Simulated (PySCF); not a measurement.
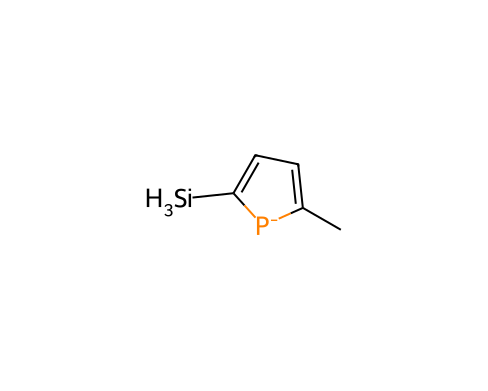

The species has charge −1 and is a spin singlet. The computed structure is the end point of a GFN2-xTB optimisation. No frequency run is at hand to confirm it as a minimum. Level of theory: PBE0/def2-SVPD, gas phase (PySCF 2.14.0).

Estimate the HOMO energy (Kohn–Sham orbital).

Answer. −0.86 eV.

Estimate the mean static polarisability.

Answer. 127.9 bohr³.

The geometry is semi-empirical. Around P, Si such bond lengths and angles can be off by a tenth of an ångström or more and by several degrees, and values that hang on the shape move with them.

Cost: the TDDFT PBE0/def2-SVPD run behind this (15 atoms in its input) took 88 s on one thread (processor not recorded).
